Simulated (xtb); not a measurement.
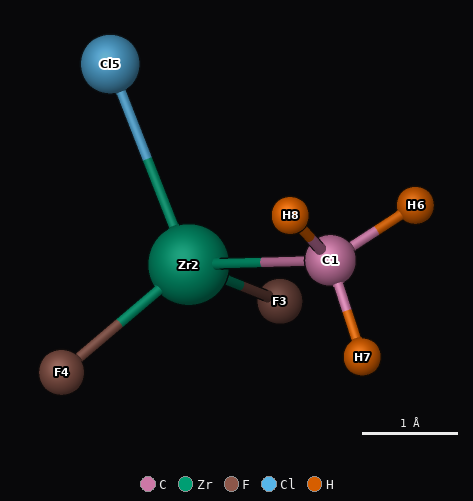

Fig. 1: The structure as given in the input (ball-and-stick view, seen at a tilt; atoms are numbered from 1 in the order of the input). Sticks mark near contacts. Bond lengths as drawn: Cl–Zr 2.27 Å, C–H 1.10 to 1.11 Å, C–Zr 2.21 Å and F–Zr 1.85 Å.

Energy and gradient calculation, with input and output: CH$_{3}$ClF$_{2}$Zr

The run: energy and gradient calculation of CH$_{3}$ClF$_{2}$Zr, SMILES [CH3][Zr]([F])([F])[Cl]. Method and program: GFN2-xTB (xtb 6.7.1).

The geometry comes from this level: GFN2-xTB.

## Input (coord)
```
$coord angs
    -1.0068100    -0.1368000     0.5551400  C
     0.9301300    -0.0299800    -0.4973300  Zr
     2.1827400    -0.6421600     0.7209300  F
     0.6649200    -0.9076400    -2.1062900  F
     1.2982800     2.1736500    -0.9044600  Cl
    -0.9260600     0.2776600     1.5769500  H
    -1.3656500    -1.1777000     0.6419000  H
    -1.7775400     0.4429700     0.0131600  H
$end
```

Hardware: 1 thread of Intel Xeon (Granite Rapids), 128 GiB of memory available, shared host.

Launch command:
```bash
xtb coord --gfn2 --grad --json -P 1 | tee xtb.out
```

## The program's output
```
* xtb version 6.7.1
   ID    Z sym.   atoms
    1    6 C      1
    2   40 Zr     2
    3    9 F      3, 4
    4   17 Cl     5
    5    1 H      6-8

           -------------------------------------------------
          |                Calculation Setup                |
           -------------------------------------------------

          program call               : xtb coord --gfn2 --grad --json -P 1
          coordinate file            : coord
          omp threads                :                     1

           -------------------------------------------------
          |                 G F N 2 - x T B                 |
           -------------------------------------------------

      * Hamiltonian:
        H0-scaling (s, p, d)           1.850000    2.230000    2.230000
        zeta-weighting                 0.500000
      * Dispersion:
        s8                             2.700000
        a1                             0.520000
        a2                             5.000000
        s9                             5.000000
      * Repulsion:
        kExp                           1.500000    1.000000
        rExp                           1.000000
      * Coulomb:
        alpha                          2.000000
        third order                    shell-resolved
        anisotropic                    true
        a3                             3.000000
        a5                             4.000000
        cn-shift                       1.200000
        cn-exp                         4.000000
        max-rad                        5.000000

          ...................................................
          :                      SETUP                      :
          :.................................................:
          :  # basis functions                  35          :
          :  # atomic orbitals                  33          :
          :  # shells                           15          :
          :  # electrons                        32          :
          :  max. iterations                   250          :
          :  Hamiltonian                  GFN2-xTB          :
          :  restarted?                      false          :
          :  GBSA solvation                  false          :
          :  PC potential                    false          :
          :  electronic temp.          300.0000000     K    :
          :  accuracy                    1.0000000          :
          :  -> integral cutoff          0.2500000E+02      :
          :  -> integral neglect         0.1000000E-07      :
          :  -> SCF convergence          0.1000000E-05 Eh   :
          :  -> wf. convergence          0.1000000E-03 e    :
          :  Broyden damping             0.4000000          :
          :  net charge                          0          :
          :  unpaired electrons                  0          :
          ...................................................

 iter      E             dE          RMSdq      gap      omega  full diag
   1    -19.5130991 -0.195131E+02  0.113E+01    1.79       0.0  T
   2    -19.6126772 -0.995781E-01  0.442E+00    3.68       1.0  T
   3    -19.6320039 -0.193267E-01  0.408E+00    2.81       1.0  T
   4    -19.6311605  0.843322E-03  0.284E+00    2.70       1.0  T
   5    -19.6332161 -0.205560E-02  0.534E-01    2.98       1.0  T
   6    -19.6332396 -0.234812E-04  0.341E-01    2.95       1.0  T
   7    -19.6332623 -0.226889E-04  0.126E-01    2.99       1.0  T
   8    -19.6332653 -0.296231E-05  0.446E-02    2.98       1.0  T
   9    -19.6332679 -0.258513E-05  0.103E-02    2.98       3.4  T
  10    -19.6332681 -0.219986E-06  0.817E-03    2.98       4.3  T
  11    -19.6332681 -0.146982E-07  0.220E-03    2.98      16.1  T
  12    -19.6332681 -0.246084E-08  0.423E-04    2.98      83.5  T
  13    -19.6332681 -0.114493E-09  0.338E-04    2.98     104.8  T

   *** convergence criteria satisfied after 13 iterations ***

         #    Occupation            Energy/Eh            Energy/eV
      -------------------------------------------------------------
         1        2.0000           -1.0867195             -29.5711
       ...           ...                  ...                  ...
        10        2.0000           -0.5016979             -13.6519
        11        2.0000           -0.4915598             -13.3760
        12        2.0000           -0.4909576             -13.3596
        13        2.0000           -0.4658886             -12.6775
        14        2.0000           -0.4442783             -12.0894
        15        2.0000           -0.4424103             -12.0386
        16        2.0000           -0.4094589             -11.1419 (HOMO)
        17                         -0.2999375              -8.1617 (LUMO)
        18                         -0.2942627              -8.0073
        19                         -0.2690827              -7.3221
        20                         -0.2515159              -6.8441
        21                         -0.2454523              -6.6791
       ...                                ...                  ...
        33                          0.6947610              18.9054
      -------------------------------------------------------------
                  HL-Gap            0.1095215 Eh            2.9802 eV
             Fermi-level           -0.3546982 Eh           -9.6518 eV

 SCC (total)                   0 d,  0 h,  0 min,  0.005 sec
 SCC setup                      ...        0 min,  0.000 sec (  1.237%)
 Dispersion                     ...        0 min,  0.000 sec (  0.564%)
 classical contributions        ...        0 min,  0.000 sec (  0.231%)
 integral evaluation            ...        0 min,  0.001 sec ( 17.711%)
 iterations                     ...        0 min,  0.002 sec ( 53.353%)
 molecular gradient             ...        0 min,  0.001 sec ( 25.858%)
 printout                       ...        0 min,  0.000 sec (  0.916%)

         :::::::::::::::::::::::::::::::::::::::::::::::::::::
         ::                     SUMMARY                     ::
         :::::::::::::::::::::::::::::::::::::::::::::::::::::
         :: total energy             -19.547062712049 Eh    ::
         :: gradient norm              0.000865280515 Eh/a0 ::
         :: HOMO-LUMO gap              2.980230434286 eV    ::
         ::.................................................::
         :: SCC energy               -19.633262223525 Eh    ::
         :: -> isotropic ES            0.071159422137 Eh    ::
         :: -> anisotropic ES         -0.004840735969 Eh    ::
         :: -> anisotropic XC         -0.003944532878 Eh    ::
         :: -> dispersion             -0.003603797357 Eh    ::
         :: repulsion energy           0.086199511475 Eh    ::
         :: add. restraining           0.000000000000 Eh    ::
         :: total charge              -0.000000000000 e     ::
         :::::::::::::::::::::::::::::::::::::::::::::::::::::

           -------------------------------------------------
          |                Property Printout                |
           -------------------------------------------------

    * Orbital Energies and Occupations

         #    Occupation            Energy/Eh            Energy/eV
      -------------------------------------------------------------
         1        2.0000           -1.0867195             -29.5711
       ...           ...                  ...                  ...
         4        2.0000           -0.6494945             -17.6736
         5        2.0000           -0.5290964             -14.3974
         6        2.0000           -0.5097054             -13.8698
         7        2.0000           -0.5087667             -13.8442
         8        2.0000           -0.5055887             -13.7578
         9        2.0000           -0.5032223             -13.6934
        10        2.0000           -0.5016979             -13.6519
        11        2.0000           -0.4915598             -13.3760
        12        2.0000           -0.4909576             -13.3596
        13        2.0000           -0.4658886             -12.6775
        14        2.0000           -0.4442783             -12.0894
        15        2.0000           -0.4424103             -12.0386
        16        2.0000           -0.4094589             -11.1419 (HOMO)
        17                         -0.2999375              -8.1617 (LUMO)
        18                         -0.2942627              -8.0073
        19                         -0.2690827              -7.3221
        20                         -0.2515159              -6.8441
        21                         -0.2454523              -6.6791
        22                          0.0363828               0.9900
        23                          0.0391159               1.0644
        24                          0.0392955               1.0693
        25                          0.0420698               1.1448
        26                          0.0428716               1.1666
        27                          0.0551671               1.5012
       ...                                ...                  ...
        33                          0.6947610              18.9054
      -------------------------------------------------------------
                  HL-Gap            0.1095215 Eh            2.9802 eV
             Fermi-level           -0.3546982 Eh           -9.6518 eV

     #   Z          covCN         q      C6AA      α(0)
     1   6 C        3.573    -0.317    28.151     7.716
     2  40 Zr       2.842     1.256    98.508    23.880
     3   9 F        0.641    -0.443    14.107     4.432
     4   9 F        0.641    -0.443    14.108     4.433
     5  17 Cl       0.735    -0.352   110.241    16.060
     6   1 H        0.929     0.100     1.782     2.088
     7   1 H        0.929     0.100     1.789     2.091
     8   1 H        0.929     0.099     1.789     2.092

 Mol. C6AA /au·bohr⁶  :       1302.276119
 Mol. C8AA /au·bohr⁸  :      67396.301870
 Mol. α(0) /au        :         62.791679

Wiberg/Mayer (AO) data.
largest (>0.10) Wiberg bond orders for each atom

 ---------------------------------------------------------------------------
     #   Z sym  total        # sym  WBO       # sym  WBO       # sym  WBO
 ---------------------------------------------------------------------------
     1   6 C    3.842 --     2 Zr   1.038     7 H    0.901     6 H    0.894
                             8 H    0.892
     2  40 Zr   4.053 --     1 C    1.038     5 Cl   1.017     3 F    0.869
                             4 F    0.869
     3   9 F    0.971 --     2 Zr   0.869
     4   9 F    0.971 --     2 Zr   0.869
     5  17 Cl   1.145 --     2 Zr   1.017
     6   1 H    0.990 --     1 C    0.894
     7   1 H    0.990 --     1 C    0.901
     8   1 H    0.990 --     1 C    0.892
 ---------------------------------------------------------------------------

Topologies differ in total number of bonds
Writing topology from bond orders to xtbtopo.mol

molecular dipole:
                 x           y           z       tot (Debye)
 q only:       -1.202      -0.222       0.670
   full:       -0.666      -0.523       0.410       2.392
molecular quadrupole (traceless):
                xx          xy          yy          xz          yz          zz
 q only:        1.664      -0.680      -1.016      -1.624       0.330      -0.648
  q+dip:        5.108      -1.545      -4.095      -4.342       0.924      -1.013
   full:        3.707      -2.008      -2.956      -2.993       1.168      -0.750

           -------------------------------------------------
          | TOTAL ENERGY              -19.547062712049 Eh   |
          | GRADIENT NORM               0.000865280515 Eh/α |
          | HOMO-LUMO GAP               2.980230434286 eV   |
           -------------------------------------------------

------------------------------------------------------------------------
------------------------------------------------------------------------
 total:
 *  cpu-time:     0 d,  0 h,  0 min,  0.011 sec
 * ratio c/w:     1.000 speedup
 SCF:
 *  cpu-time:     0 d,  0 h,  0 min,  0.005 sec
 * ratio c/w:     1.000 speedup
```

## Standard error
```
normal termination of xtb
```

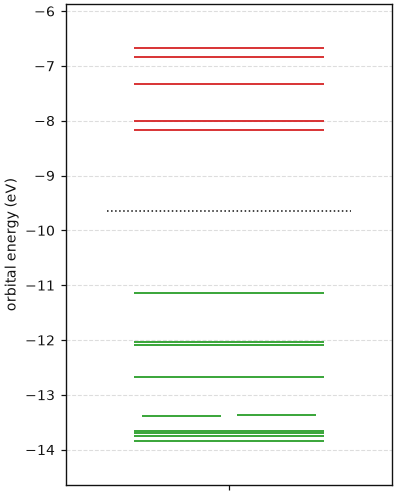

Fig. 2: Orbital energies near the frontier; the dotted line parts filled from empty levels, and levels within 0.02 eV of each other stand side by side. Highest filled −11.14 eV, lowest empty −8.16 eV, 2.98 eV apart.

## Results in brief

- outcome: converged
- electrons treated: 32
- total energy: −19.547063 hartree
- dispersion energy: −0.003604 hartree
- basis functions: 35
- largest force: 0.034 eV/Å
- HOMO: −11.14 eV
- LUMO: −8.16 eV
- dipole moment: 2.39 D
- peak memory: 0.068 GiB
